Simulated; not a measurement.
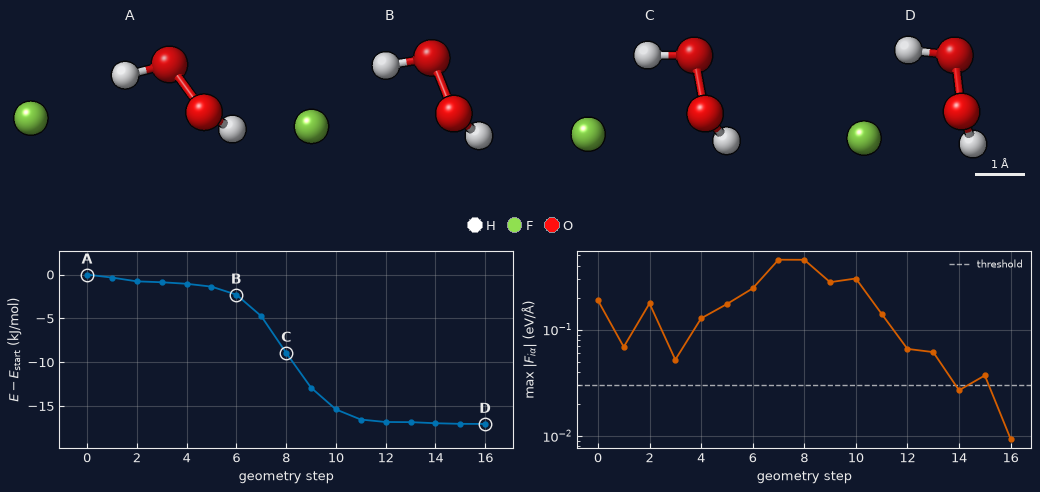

Frames of a relaxation of H2O2F (multiplicity 2), marked on the history of the run. The picture is a ball-and-stick view, seen at a tilt.

The run was meant to prepare an end point of a later path (reaction) calculation, from a guessed geometry; whether the relaxed structure still is that end point isn't judged here.

Computed with an electronic-structure code, UKS BHLYP-D4/def2-SVP.

Input file:
```yaml
crystal:
  periodic: [false, false, false]
  atoms:
    - { symbol: H, position_ang: [-0.582214, -0.486023, 0.073981] }
    - { symbol: F, position_ang: [0.130803, -2.459671, 0.658794] }
    - { symbol: O, position_ang: [-0.731263, 0.408063, -0.247733] }
    - { symbol: O, position_ang: [0.454927, 1.052984, 0.162074] }
    - { symbol: H, position_ang: [0.727747, 1.484547, -0.647016] }
magnetization:
  spin_polarized: true
  initial_magnetization: 1
basis:
  gaussian: { orbitals: def2-SVP }
hamiltonian:
  xc: { name: BHLYP }
  dispersion: d4
relax:
  f_tol: 0.03
  max_steps: 50
```

Run as
```bash
dft run input.yaml --threads 1 --pin off --max-ram 2048MiB --backend cpu --events-out ev --progress --plain --runs-dir out
```

> What happens along the run?

F2 moves most after the best rigid fit: 1.17 Å. By element the largest moves are F 1.17 Å, H 0.87 Å, O 0.47 Å. Some distances before and after: O3–O4 1.411 → 1.397 Å. Among other motions, groups turn about O3–O4 by about 25°. After 16 geometry steps the energy has fallen by 17.0 kJ/mol. Largest force component: 0.19 eV/Å at the start, 0.0094 eV/Å at the end. Cost: 83 s on 1 thread of Arm Neoverse V1 (shared host), peak memory 0.13 GiB. From step 0 to 6: F2 moves most (0.46 Å), energy −2.29 kJ/mol. From step 6 to 8: F2 moves most (0.38 Å), energy −6.63 kJ/mol. From step 8 to 16: F2 moves most (0.34 Å), energy −8.12 kJ/mol.

| step | E − E(0), kJ/mol | largest force component, eV/Å |
| --- | --- | --- |
| 0 | 0.00 | 0.1884 |
| 1 | -0.33 | 0.0688 |
| 2 | -0.77 | 0.1765 |
| 3 | -0.87 | 0.0521 |
| 4 | -1.04 | 0.1276 |
| 5 | -1.37 | 0.1739 |
| 6 | -2.29 | 0.2442 |
| 7 | -4.73 | 0.4542 |
| 8 | -8.92 | 0.4535 |
| 9 | -12.89 | 0.2794 |
| 10 | -15.37 | 0.3024 |
| 11 | -16.53 | 0.1407 |
| 12 | -16.81 | 0.0659 |
| 13 | -16.83 | 0.0615 |
| 14 | -16.95 | 0.0269 |
| 15 | -17.02 | 0.0371 |
| 16 | -17.03 | 0.0094 |
